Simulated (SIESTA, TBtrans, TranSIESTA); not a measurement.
# 11 atomic layers of AlAs(001), As-terminated, between Au(100) leads (relaxed at zero bias, lead layers held): electron transport

A study of how the conductance of 11 atomic layers of AlAs(001), As-terminated, between Au(100) leads (relaxed at zero bias, lead layers held) changes with the level of theory. The current runs along the third cell vector; the first and last atoms are layers of the leads.

Method: PBE, numerical atomic orbitals (DZP), PseudoDojo norm-conserving files converted to PSML; other levels are named step by step, in the first sound run; inputs show where later runs differ, in SIESTA 5.4.2, TranSIESTA 5.4.2 and TBtrans 5.4.2.

**1. The structure**

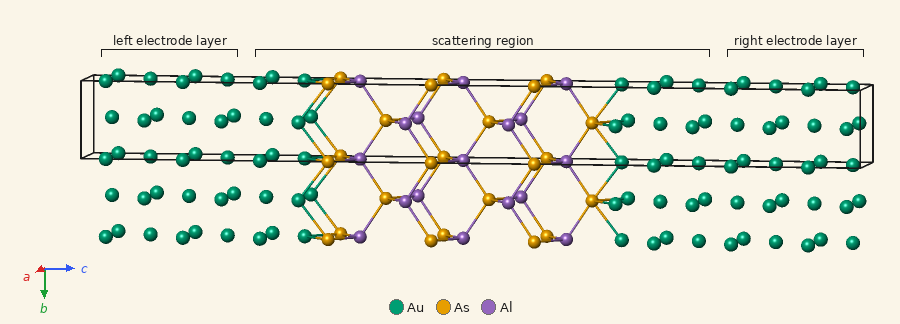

Start, viewed from the side, with the c axis across the page; gold teal, arsenic orange, aluminium purple. 1×2×1 cells are drawn. Some periodic images of atoms are drawn too.

The cell holds 37 atoms: 26 Au, 6 As and 5 Al. Cell: a = 4.170 Å, b = 4.170 Å, c = 42.175 Å, α = 90.0°, β = 90.0°, γ = 90.0°. Regions: left electrode layer, 8 atoms (8 Au); scattering region, 21 atoms (10 Au, 6 As and 5 Al); right electrode layer, 8 atoms (8 Au). The structure's axis is c.

**2. Relaxation with the leads held**

The cell was put together by a script, and a conductance hangs on how the channel binds, so the channel relaxes first, in a cell of fixed length. The input lists the atoms that are held; the electrode layers are among them, since they must match the electrode run.

Contents of RELAX.fdf:

```
SystemLabel RELAX
NumberOfAtoms 37
NumberOfSpecies 3
%block ChemicalSpeciesLabel
  1 79 Au
  2 33 As
  3 13 Al
%endblock ChemicalSpeciesLabel
LatticeConstant 1.0 Ang
%block LatticeVectors
  4.170000 0.000000 0.000000
  0.000000 4.170000 0.000000
  0.000000 0.000000 42.174682
%endblock LatticeVectors
AtomicCoordinatesFormat Ang
%block AtomicCoordinatesAndAtomicSpecies
  0.000000 0.000000 1.042500 1
  2.085000 2.085000 1.042500 1
  2.085000 0.000000 3.127500 1
  0.000000 2.085000 3.127500 1
  0.000000 0.000000 5.212500 1
  2.085000 2.085000 5.212500 1
  2.085000 0.000000 7.297500 1
  0.000000 2.085000 7.297500 1
  0.000000 0.000000 9.382500 1
  2.085000 2.085000 9.382500 1
  2.085000 0.000000 11.467500 1
  0.000000 2.085000 11.467500 1
  0.000000 0.000000 13.070521 2
  2.085000 0.000000 14.465385 3
  2.085000 2.085000 15.860249 2
  0.000000 2.085000 17.255113 3
  0.000000 0.000000 18.649977 2
  2.085000 0.000000 20.044841 3
  2.085000 2.085000 21.439705 2
  0.000000 2.085000 22.834569 3
  0.000000 0.000000 24.229434 2
  2.085000 0.000000 25.624298 3
  2.085000 2.085000 27.019162 2
  2.085000 0.000000 28.622182 1
  0.000000 2.085000 28.622182 1
  0.000000 0.000000 30.707182 1
  2.085000 2.085000 30.707182 1
  2.085000 0.000000 32.792182 1
  0.000000 2.085000 32.792182 1
  0.000000 0.000000 34.877182 1
  2.085000 2.085000 34.877182 1
  2.085000 0.000000 36.962182 1
  0.000000 2.085000 36.962182 1
  0.000000 0.000000 39.047182 1
  2.085000 2.085000 39.047182 1
  2.085000 0.000000 41.132182 1
  0.000000 2.085000 41.132182 1
%endblock AtomicCoordinatesAndAtomicSpecies
XC.Functional GGA
XC.Authors PBE
PAO.BasisSize DZP
PAO.EnergyShift 0.01 Ry
PAO.SplitNorm 0.15
Mesh.Cutoff 250 Ry
ElectronicTemperature 800 K
Spin non-polarized
MaxSCFIterations 70
SCF.MustConverge true
SCF.DM.Tolerance 0.001
SCF.H.Tolerance 0.01 eV
SCF.Mixer.Method Pulay
SCF.Mixer.Weight 0.05
SCF.Mixer.History 10
WriteMullikenPop 1
%block kgrid.MonkhorstPack
  4 0 0 0.0
  0 4 0 0.0
  0 0 1 0.0
%endblock kgrid.MonkhorstPack
Diag.ParallelOverK true
MD.TypeOfRun Broyden
MD.Steps 16
MD.MaxForceTol 0.08 eV/Ang
MD.MaxDispl 0.15 Ang
Geometry.Must.Converge false
WriteForces true
WriteMDXmol true
%block Geometry.Constraints
  atom [1 -- 8]
  atom [30 -- 37]
%endblock Geometry.Constraints
```

On the command line:

```bash
$ OMP_NUM_THREADS=1 mpirun -n 4 siesta RELAX.fdf > relax.out
```

The log of the run:

```text
[set-up: chosen lines alone; mixer, timer, moment and ruler lines and repeats of a warning are left out throughout]
                           *  WELCOME TO SIESTA  *
reinit: Reading from file RELAX.fdf
reinit: System Label: RELAX
Semicore shell(s) with  8 electrons included in the valence for Au
Semicore shell(s) with 10 electrons included in the valence for As
%block PAO.Basis                 # Define Basis set
# WARNING: This information might be incomplete!
Au                    5                    # Species label, number of l-shells
 n=5   0   1                         # n, l, Nzeta
   2.437
   1.000
 n=6   0   2                         # n, l, Nzeta
   6.130      4.444
   1.000      1.000
 n=5   1   1                         # n, l, Nzeta
   2.867
   1.000
 n=6   1   1                         # n, l, Nzeta
   6.130
   1.000
 n=5   2   2                         # n, l, Nzeta
   4.668      3.122
   1.000      1.000
As                    4                    # Species label, number of l-shells
 n=4   0   2                         # n, l, Nzeta
   4.878      3.442
   1.000      1.000
 n=4   1   2                         # n, l, Nzeta
   6.330      4.543
   1.000      1.000
 n=3   2   1                         # n, l, Nzeta
   2.547
   1.000
 n=4   2   1                         # n, l, Nzeta
   6.330
   1.000
Al                    2                    # Species label, number of l-shells
 n=3   0   2                         # n, l, Nzeta
   6.130      4.449
   1.000      1.000
 n=3   1   2 P   1                   # n, l, Nzeta, Polarization, NzetaPol
   7.969      5.883
   1.000      1.000
%endblock PAO.Basis
siesta: System type = bulk
initatomlists: Number of atoms, orbitals, and projectors:     37   667   848
redata: Spin configuration                          = none
redata: Mesh Cutoff                                 =   250.0000 Ry
redata: Max. number of SCF Iter                     =       70
Total number of electrons:   599.000000
siesta: k-grid: Number of k-points = 11
  [ 1 -- 8 ]
  [ 30 -- 37 ]
                        Begin Broyden opt. move =      0
Attempting to read DM from file... Failed...
InitMesh: MESH = 40 x 40 x 432 = 691200
InitMesh: Mesh cutoff (required, used) =   250.000   254.302 Ry
[...]
iscf     Eharris(eV)        E_KS(eV)     FreeEng(eV)     dDmax    Ef(eV) dHmax(eV)
   scf:    1  -111413.182019  -118762.823854  -118763.344993  1.675786 -0.309229416.318567
   scf:    2   250780.420046    -9690.340040    -9690.626202 23.306719 -1.261840**********
   scf:    3  -123289.292756  -121520.715095  -121520.997664 23.496732 -1.074636159.240517
   scf:    4  -122487.547667  -122383.929619  -122384.114757  1.226680 -1.337417 11.909601
   scf:    5  -122412.810861  -122399.736760  -122399.894018  0.125708 -1.468226 12.688943
   scf:    6  -122452.327293  -122429.253686  -122429.389524  0.296147 -1.758152 11.534028
   scf:    7  -122437.041235  -122433.622119  -122433.752958  0.065779 -1.808515  8.337457
   scf:    8  -122445.017914  -122444.477889  -122444.598269  0.291348 -2.114381  9.492504
   scf:    9  -122442.164694  -122444.052063  -122444.180596  0.044843 -2.194302  9.074455
   scf:   10  -122445.684863  -122444.999387  -122445.127095  0.019675 -2.249253  7.184848
   scf:   11  -122446.612135  -122446.240257  -122446.361037  0.022411 -2.281587  1.436681
   scf:   12  -122444.096710  -122445.661813  -122445.783254  0.026753 -2.321616  5.289829
[... 82 or more further cycles, with the geometry moves between them ...]
   scf:    1  -122445.557266  -122446.283884  -122446.401984  0.026754 -2.352692  4.189004
   scf:    2  -106715.554801  -117214.520124  -117214.760517  3.595685 -2.223949500.326668
   scf:    3  -122464.969936  -122446.590383  -122446.708191  3.585084 -2.353742  1.673693
   scf:    4  -122446.605518  -122446.615901  -122446.733555  0.004331 -2.353979  1.139748
   scf:    5  -122446.643899  -122446.633609  -122446.751382  0.002126 -2.356058  0.741971
   scf:    6  -122446.648790  -122446.642771  -122446.760688  0.001300 -2.358457  0.383605
   scf:    7  -122446.645761  -122446.644441  -122446.762431  0.000401 -2.359621  0.255096
   scf:    8  -122446.646009  -122446.645413  -122446.763489  0.000414 -2.360935  0.120629
   scf:    9  -122446.645361  -122446.645595  -122446.763776  0.000394 -2.362405  0.025002
   scf:   10  -122446.645602  -122446.645599  -122446.763781  0.000085 -2.362399  0.022262
mix: Pulay -- inversion failed, > SVD [rank/size] 3 / 9
   scf:   11  -122446.645613  -122446.645606  -122446.763785  0.000017 -2.362349  0.016746
   scf:   12  -122446.645622  -122446.645615  -122446.763789  0.000020 -2.362287  0.008986
SCF Convergence by DM+H criterion
max |DM_out - DM_in|         :     0.0000198249
max |H_out - H_in|      (eV) :     0.0089860169
SCF cycle converged after 12 iterations
[...]
siesta: E_KS(eV) =          -122446.6456
[...]
Max    0.065009    constrained
[...]
outcoor: Relaxed atomic coordinates (Ang):
[...]
siesta: Final energy (eV):
siesta:  Band Struct. =  -19306.282040
siesta:       Kinetic =   42618.238856
siesta:       Hartree =  260387.810694
siesta:         Edftu =       0.000000
siesta:       Eso     =       0.000000
siesta:    Ext. field =       0.000000
siesta:         Exch. =  -21154.595961
siesta:         Corr. =   -1289.852137
siesta:     Bulk bias =       0.000000
siesta:   Exch.-corr. =  -22444.448098
siesta:  Ion-electron = -566716.759298
siesta:       Ion-ion =  163708.512230
siesta:       Ekinion =       0.000000
siesta: D3 dispersion =       0.000000
siesta:         Total = -122446.645615
siesta:         Fermi =      -2.362287
[...]
WARNING: BASIS_ENTHALPY and BASIS_HARRIS_ENTHALPY files are deprecated. They will be removed in future releases.
[...]
Job completed
Job completed
```

Elapsed: 7.4 min, on 4 MPI ranks of Arm Neoverse V2, shared host; peak memory 1.4 GiB.

Step by step:

| step | energy less that of the first step (eV) |
| --- | --- |
| 1 | 0.0000 |
| 2 | -0.0828 |
| 3 | -0.2163 |
| 4 | -0.2656 |
| 5 | -0.2944 |
| 6 | -0.2949 |
| 7 | -0.3011 |

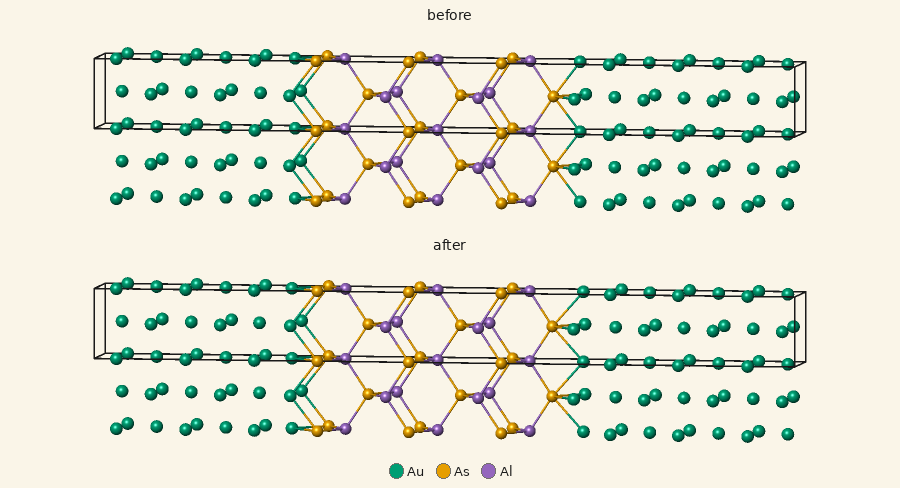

Before and after, at one scale.

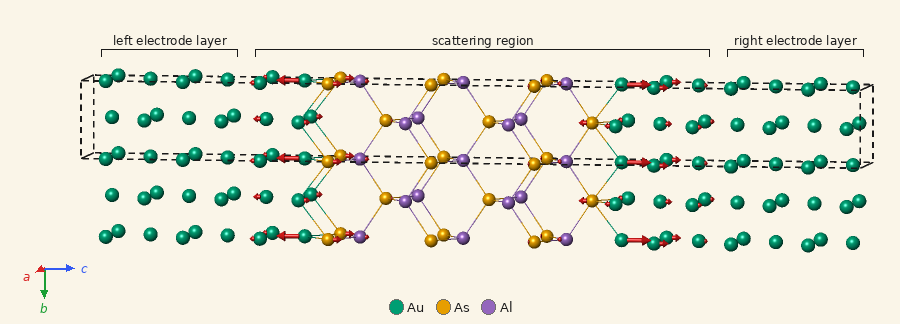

Displacements in the relaxation, exaggerated; the longest in the cell stands for 0.20 Å. 1×2×1 cells are drawn. Some periodic images of atoms are drawn too.

The atoms that moved most (Å):

| atom | dx | dy | dz | length |
| --- | --- | --- | --- | --- |
| Au24 | 0.000 | 0.000 | 0.201 | 0.201 |
| Au11 | 0.000 | 0.000 | -0.193 | 0.193 |
| Au26 | 0.000 | 0.000 | 0.075 | 0.075 |
| As13 | 0.000 | 0.000 | 0.073 | 0.073 |
| As23 | 0.000 | 0.000 | -0.071 | 0.071 |
| Au10 | 0.000 | 0.000 | -0.063 | 0.063 |
| Au27 | 0.000 | 0.000 | 0.053 | 0.053 |
| Au12 | 0.000 | 0.000 | 0.050 | 0.050 |

Final coordinates:

```cif
data_structure
_symmetry_space_group_name_H-M 'P 1'
_symmetry_Int_Tables_number 1
_cell_length_a 4.1700
_cell_length_b 4.1700
_cell_length_c 42.1747
_cell_angle_alpha 90.000
_cell_angle_beta 90.000
_cell_angle_gamma 90.000
_cell_volume 733.37
loop_
_atom_site_label
_atom_site_type_symbol
_atom_site_fract_x
_atom_site_fract_y
_atom_site_fract_z
_atom_site_occupancy
Au1 Au 0.00000 0.00000 0.02472 1
Au2 Au 0.50000 0.50000 0.02472 1
Au3 Au 0.50000 0.00000 0.07416 1
Au4 Au 0.00000 0.50000 0.07416 1
Au5 Au 0.00000 0.00000 0.12359 1
Au6 Au 0.50000 0.50000 0.12359 1
Au7 Au 0.50000 0.00000 0.17303 1
Au8 Au 0.00000 0.50000 0.17303 1
Au9 Au 0.00000 0.00000 0.22155 1
Au10 Au 0.50000 0.50000 0.22098 1
Au11 Au 0.50000 0.00000 0.26733 1
Au12 Au 0.00000 0.50000 0.27310 1
As13 As 0.00000 0.00000 0.31164 1
Al14 Al 0.50000 0.00000 0.34377 1
As15 As 0.50000 0.50000 0.37638 1
Al16 Al 0.00000 0.50000 0.40930 1
As17 As 0.00000 0.00000 0.44223 1
Al18 Al 0.50000 0.00000 0.47528 1
As19 As 0.50000 0.50000 0.50833 1
Al20 Al 0.00000 0.50000 0.54127 1
As21 As 0.00000 0.00000 0.57419 1
Al22 Al 0.50000 0.00000 0.60681 1
As23 As 0.50000 0.50000 0.63898 1
Au24 Au 0.50000 0.00000 0.68342 1
Au25 Au 0.00000 0.50000 0.67756 1
Au26 Au 0.00000 0.00000 0.72988 1
Au27 Au 0.50000 0.50000 0.72935 1
Au28 Au 0.50000 0.00000 0.77820 1
Au29 Au 0.00000 0.50000 0.77832 1
Au30 Au 0.00000 0.00000 0.82697 1
Au31 Au 0.50000 0.50000 0.82697 1
Au32 Au 0.50000 0.00000 0.87641 1
Au33 Au 0.00000 0.50000 0.87641 1
Au34 Au 0.00000 0.00000 0.92584 1
Au35 Au 0.50000 0.50000 0.92584 1
Au36 Au 0.50000 0.00000 0.97528 1
Au37 Au 0.00000 0.50000 0.97528 1
```

This step gave:

| Item | Value |
| --- | --- |
| free energy | -122446.7638 eV |
| Fermi energy | -2.362 eV |
| orbitals | 667 |
| largest force component on a free atom | 0.06501 eV/Å |
| geometry steps | 8 |

The path lists 7 of the run's 8 geometries; the energy of the last one is missing from the table. From the first geometry to the last the energy changes by -0.303 eV.

**3. One principal layer of the lead**

This step: PBE, numerical atomic orbitals (DZP), PseudoDojo norm-conserving files converted to PSML; periodic bulk run (SIESTA 5.4.2).

System of this step: principal layer of the lead. Symmetry: Fm-3m, No. 225, cubic system. Conventional cell: a = 4.170 Å, b = 4.170 Å, c = 4.170 Å, α = 90.00°, β = 90.00°, γ = 90.00°. Nearest to Au lie 12 Au at 2.95 Å.

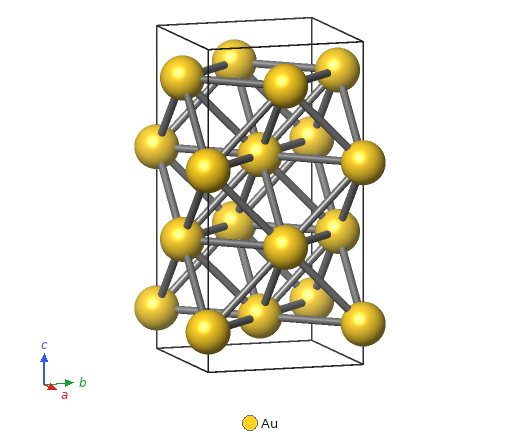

The cell of this step (gold yellow). Some periodic images of atoms are drawn too.

The half-infinite leads enter through self-energies, which come from the Hamiltonian of one bulk principal layer. This run also gives the lead's Fermi level, to which the junction is matched.

Contents of ELEC.fdf:

```
SystemLabel ELEC
NumberOfAtoms 8
NumberOfSpecies 3
%block ChemicalSpeciesLabel
  1 79 Au
  2 33 As
  3 13 Al
%endblock ChemicalSpeciesLabel
LatticeConstant 1.0 Ang
%block LatticeVectors
  4.170000 0.000000 0.000000
  0.000000 4.170000 0.000000
  0.000000 0.000000 8.340000
%endblock LatticeVectors
AtomicCoordinatesFormat Ang
%block AtomicCoordinatesAndAtomicSpecies
  0.000000 0.000000 1.042500 1
  2.085000 2.085000 1.042500 1
  2.085000 0.000000 3.127500 1
  0.000000 2.085000 3.127500 1
  0.000000 0.000000 5.212500 1
  2.085000 2.085000 5.212500 1
  2.085000 0.000000 7.297500 1
  0.000000 2.085000 7.297500 1
%endblock AtomicCoordinatesAndAtomicSpecies
XC.Functional GGA
XC.Authors PBE
PAO.BasisSize DZP
PAO.EnergyShift 0.01 Ry
PAO.SplitNorm 0.15
Mesh.Cutoff 300 Ry
ElectronicTemperature 300 K
Spin non-polarized
MaxSCFIterations 200
SCF.MustConverge true
SCF.DM.Tolerance 0.0001
SCF.H.Tolerance 0.001 eV
SCF.Mixer.Method Pulay
SCF.Mixer.Weight 0.05
SCF.Mixer.History 10
WriteMullikenPop 1
%block kgrid.MonkhorstPack
  6 0 0 0.0
  0 6 0 0.0
  0 0 12 0.0
%endblock kgrid.MonkhorstPack
Diag.ParallelOverK true
TS.HS.Save true
TS.DE.Save true
```

On the command line:

```bash
$ OMP_NUM_THREADS=1 mpirun -n 4 siesta ELEC.fdf > dzp.lead.out
```

The log of the run:

```text
[set-up: chosen lines alone; mixer, timer, moment and ruler lines and repeats of a warning are left out throughout]
                           *  WELCOME TO SIESTA  *
reinit: Reading from file ELEC.fdf
reinit: System Label: ELEC
Semicore shell(s) with  8 electrons included in the valence for Au
Semicore shell(s) with 10 electrons included in the valence for As
%block PAO.Basis                 # Define Basis set
# WARNING: This information might be incomplete!
Au                    5                    # Species label, number of l-shells
 n=5   0   1                         # n, l, Nzeta
   2.437
   1.000
 n=6   0   2                         # n, l, Nzeta
   6.130      4.444
   1.000      1.000
 n=5   1   1                         # n, l, Nzeta
   2.867
   1.000
 n=6   1   1                         # n, l, Nzeta
   6.130
   1.000
 n=5   2   2                         # n, l, Nzeta
   4.668      3.122
   1.000      1.000
As                    4                    # Species label, number of l-shells
 n=4   0   2                         # n, l, Nzeta
   4.878      3.442
   1.000      1.000
 n=4   1   2                         # n, l, Nzeta
   6.330      4.543
   1.000      1.000
 n=3   2   1                         # n, l, Nzeta
   2.547
   1.000
 n=4   2   1                         # n, l, Nzeta
   6.330
   1.000
Al                    2                    # Species label, number of l-shells
 n=3   0   2                         # n, l, Nzeta
   6.130      4.449
   1.000      1.000
 n=3   1   2 P   1                   # n, l, Nzeta, Polarization, NzetaPol
   7.969      5.883
   1.000      1.000
%endblock PAO.Basis
siesta: System type = bulk
initatomlists: Number of atoms, orbitals, and projectors:      8   152   200
redata: Spin configuration                          = none
redata: Mesh Cutoff                                 =   300.0000 Ry
redata: Max. number of SCF Iter                     =      200
Total number of electrons:   152.000000
siesta: k-grid: Number of k-points = 240
Attempting to read DM from file... Failed...
InitMesh: MESH = 48 x 48 x 90 = 207360
InitMesh: Mesh cutoff (required, used) =   300.000   321.851 Ry
[...]
iscf     Eharris(eV)        E_KS(eV)     FreeEng(eV)     dDmax    Ef(eV) dHmax(eV)
   scf:    1   -32185.910798   -32225.055074   -32225.065596  1.796731  0.693016 11.990292
   scf:    2   -32236.641173   -32230.953244   -32230.963551  0.103014  0.419524 10.613905
   scf:    3   -32260.927681   -32251.847213   -32251.854933  0.662901 -1.443272  0.136670
   scf:    4   -32251.781225   -32251.820534   -32251.828362  0.018868 -1.514937  0.263518
   scf:    5   -32251.868657   -32251.850413   -32251.858054  0.016492 -1.559256  0.049754
   scf:    6   -32251.846700   -32251.849534   -32251.857133  0.007368 -1.545263  0.079564
   scf:    7   -32251.851424   -32251.850924   -32251.858540  0.005021 -1.556453  0.006072
mix: Pulay -- inversion failed, > SVD [rank/size] 4 / 6
   scf:    8   -32251.850933   -32251.850933   -32251.858547  0.000454 -1.555685  0.001430
   scf:    9   -32251.850932   -32251.850932   -32251.858547  0.000003 -1.555665  0.001424
   scf:   10   -32251.850932   -32251.850932   -32251.858547  0.000007 -1.555657  0.001343
   scf:   11   -32251.850933   -32251.850932   -32251.858547  0.000006 -1.555649  0.001265
   scf:   12   -32251.850932   -32251.850932   -32251.858548  0.000097 -1.555519  0.000104
SCF Convergence by DM+H criterion
max |DM_out - DM_in|         :     0.0000974669
max |H_out - H_in|      (eV) :     0.0001039716
SCF cycle converged after 12 iterations
[...]
siesta: E_KS(eV) =           -32251.8509
[...]
Max    0.027535    constrained
[...]
siesta: Final energy (eV):
siesta:  Band Struct. =   -5007.516818
siesta:       Kinetic =    9241.665178
siesta:       Hartree =    5919.500859
siesta:         Edftu =       0.000000
siesta:       Eso     =       0.000000
siesta:    Ext. field =       0.000000
siesta:         Exch. =   -5336.336898
siesta:         Corr. =    -329.981047
siesta:     Bulk bias =       0.000000
siesta:   Exch.-corr. =   -5666.317945
siesta:  Ion-electron =  -22022.385210
siesta:       Ion-ion =  -19724.313815
siesta:       Ekinion =       0.000000
siesta: D3 dispersion =       0.000000
siesta:         Total =  -32251.850932
siesta:         Fermi =      -1.555519
[...]
WARNING: BASIS_ENTHALPY and BASIS_HARRIS_ENTHALPY files are deprecated. They will be removed in future releases.
[...]
Mulliken Atomic Populations:
Atom #   charge [q] valence [e]  Species
     1     0.000000   19.000000  Au
     2     0.000000   19.000000  Au
     3    -0.000000   19.000000  Au
     4     0.000000   19.000000  Au
     5    -0.000000   19.000000  Au
     6     0.000000   19.000000  Au
     7    -0.000000   19.000000  Au
     8    -0.000000   19.000000  Au
--------------------
 Total    -0.000000
[...]
Job completed
Job completed
```

Wall time 17 s (4 MPI ranks); peak memory 0.78 GiB.

This step gave:

```
free energy                                    : -32251.8585 eV
Fermi energy                                   : -1.556 eV
orbitals                                       : 152
largest coupling past the next principal layer : 0 eV
```

SIESTA lists orbital radii in bohr. The longest on the lead's atoms, 6.13 bohr, is 3.24 Å, so two such orbitals overlap up to 6.49 Å; the nearest atoms of layers two apart are 10.63 Å apart. The projectors of the pseudopotentials let the Hamiltonian reach a little farther than the overlap.

A principal layer may touch only the next one. The stored Hamiltonian has no element past the next layer.

(Continued in part 2 of 4.)

[Logs are printed without paths, hosts, clocks, repeated set-up lines and the standing remarks that a program may print on its own settings, such as how far it seeks lower states.]

[Hosts, paths, dates, database ids (printed as entryN), source tags and the programs' standing remarks are cut or masked in the printed files.]

[The hand estimate by Mott's formula is printed only where it lies within 25 % of the full integral.]
